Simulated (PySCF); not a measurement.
# NMR shielding calculation of C6H15N

C6H15N (methylethylisopropylamine), computed with GIAO PBE0/pcSseg-1 NMR shielding, non-relativistic, IEF-PCM dimethylsulfoxide (PySCF 2.14.0).

The geometry comes from this level: PBE0-D3(BJ)/def2-SVP. It belongs to a series of runs on one base structure; here: solvent dimethylsulfoxide. Figures and captions count atoms from 1; the log counts them from 0 in places.

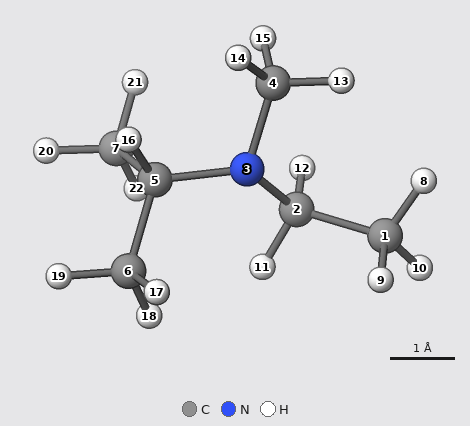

Fig. 1: The input geometry (ball-and-stick view, seen on its broad side; atoms are numbered from 1 in the order of the input).

## Input file
```
{"job": {"kind": "nmr", "xc": "PBE0", "basis": "pcSseg-1", "solvent": "dimethylsulfoxide", "pop": false}, "charge": 0, "multiplicity": 1}
C     -2.083641    -0.787795    -0.147687
C     -0.735033    -0.545950     0.510969
N      0.126838     0.321141    -0.265363
C     -0.254258     1.706495    -0.192571
C      1.560777     0.098479    -0.101670
C      1.993221    -1.213050    -0.745996
C      2.059654     0.206224     1.341916
H     -2.659493     0.142768    -0.265188
H     -1.946848    -1.225881    -1.147800
H     -2.694378    -1.475081     0.457668
H     -0.230715    -1.516979     0.630310
H     -0.891530    -0.157615     1.543398
H     -1.301608     1.835422    -0.504277
H      0.364619     2.305782    -0.878560
H     -0.160815     2.151636     0.824783
H      2.041733     0.909030    -0.676905
H      1.627814    -1.265821    -1.781675
H      1.603111    -2.087854    -0.201669
H      3.090497    -1.298718    -0.752153
H      3.158747     0.155044     1.381347
H      1.753400     1.156359     1.806097
H      1.668718    -0.614776     1.963878
```

The first line tells a small driver script what to run in PySCF; the rest is the geometry in Å.

Machine: 1 CPU thread, shared host.

Command:
```bash
OMP_NUM_THREADS=1 python <driver script> task.json out
```

## What the program printed
```
coarse grid: 16880 points
cycle   1  E = -291.9244222753  dE =  4.391e-01  |g| = 4.293e-01  |ddm| = 3.837e+00
cycle   2  E = -291.9214580788  dE =  2.964e-03  |g| = 4.540e-01  |ddm| = 8.204e-01
cycle   3  E = -291.9749084691  dE = -5.345e-02  |g| = 3.758e-02  |ddm| = 4.347e-01
cycle   4  E = -291.9750806370  dE = -1.722e-04  |g| = 2.388e-02  |ddm| = 5.057e-02
cycle   5  E = -291.9751961570  dE = -1.155e-04  |g| = 4.724e-03  |ddm| = 2.478e-02
cycle   6  E = -291.9752005222  dE = -4.365e-06  |g| = 9.061e-04  |ddm| = 4.431e-03
final grid: 158824 points
cycle   7  E = -292.0168701163  dE = -6.200e-05  |g| = 9.884e-03  |ddm| = 3.840e-02
cycle   8  E = -292.0168638104  dE =  6.306e-06  |g| = 1.110e-02  |ddm| = 1.942e-02
cycle   9  E = -292.0168960854  dE = -3.228e-05  |g| = 5.918e-04  |ddm| = 1.036e-02
cycle  10  E = -292.0168961432  dE = -5.781e-08  |g| = 3.003e-04  |ddm| = 7.885e-04
cycle  11  E = -292.0168961614  dE = -1.820e-08  |g| = 4.927e-05  |ddm| = 2.653e-04
cycle  12  E = -292.0168961619  dE = -4.306e-10  |g| = 1.915e-05  |ddm| = 5.852e-05
```

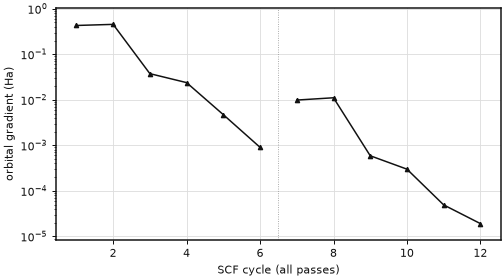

Fig. 2: Convergence of the self-consistent field: orbital gradient against the SCF cycle. The dotted line marks the change from a coarse to the final integration grid. The first 6 cycles use a coarse grid, the final grid takes over at cycle 7, and the field converges after 12 cycles in all.

```
converged SCF energy = -292.0168961619

GIAO shielding tensors (ppm)
atom      isotropic    diamagn.    paramagn.     s11        s22        s33       span
  0 C      168.894     246.968     -78.074    148.947    170.484    187.251     38.304
  1 C      143.191     248.638    -105.447    119.021    141.888    168.663     49.643
  2 N      212.759     326.606    -113.846    178.715    207.523    252.040     73.325
  3 C      145.035     247.712    -102.677    113.911    135.546    185.648     71.737
  4 C      128.403     243.049    -114.646    108.975    114.332    161.902     52.927
  5 C      161.436     247.711     -86.275    135.952    160.264    188.092     52.140
  6 C      173.469     249.082     -75.613    162.524    170.832    187.050     24.526
  7 H       29.886      30.437      -0.551     24.861     29.393     35.402     10.541
  8 H       30.612      30.406       0.206     26.346     28.799     36.690     10.344
  9 H       30.248      28.614       1.635     25.777     27.311     37.657     11.881
 10 H       28.728      33.814      -5.086     22.856     30.941     32.386      9.530
 11 H       29.576      32.872      -3.296     23.980     30.337     34.412     10.432
 12 H       28.553      31.627      -3.074     23.087     27.554     35.018     11.931
 13 H       29.132      31.277      -2.146     24.727     26.690     35.979     11.253
 14 H       29.134      31.267      -2.132     24.521     27.433     35.450     10.929
 15 H       28.682      32.897      -4.214     25.142     27.806     33.099      7.957
 16 H       30.343      30.653      -0.309     26.275     28.030     36.725     10.451
 17 H       29.989      31.072      -1.082     26.325     29.572     34.071      7.745
 18 H       30.256      29.062       1.194     25.758     27.870     37.140     11.381
 19 H       30.769      29.135       1.634     26.309     28.112     37.885     11.575
 20 H       29.903      30.830      -0.927     24.444     29.353     35.912     11.468
 21 H       30.669      31.076      -0.407     26.445     30.078     35.485      9.040
```

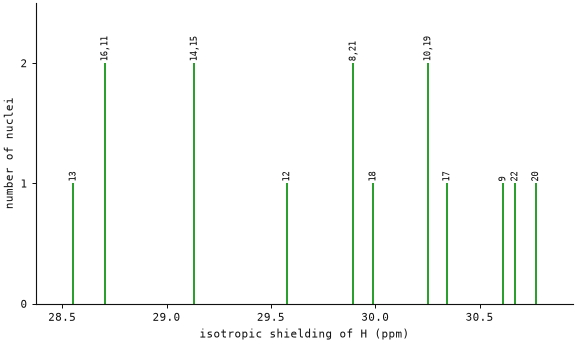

Fig. 3: Isotropic shieldings of the hydrogen nuclei in this fixed geometry, labelled by atom number; shielding grows to the right, so chemical shift grows to the left. The least shielded is H13 (28.6 ppm), the most shielded H20 (30.8 ppm).

## Results in brief

| quantity | value |
| --- | --- |
| outcome | converged |
| total energy | −292.016896 hartree |
| HOMO | −5.89 eV |
| LUMO | 1.52 eV |
| dipole moment | 0.86 D |
| isotropic shielding, C | 128.4 to 173.5 ppm |
| isotropic shielding, N | 212.8 ppm |
| isotropic shielding, H | 28.6 to 30.8 ppm |
| wall time | 25 s |
| peak memory | 1.1 GiB |

Hardware: one thread of AMD EPYC 7B13. The machine was shared with other jobs.
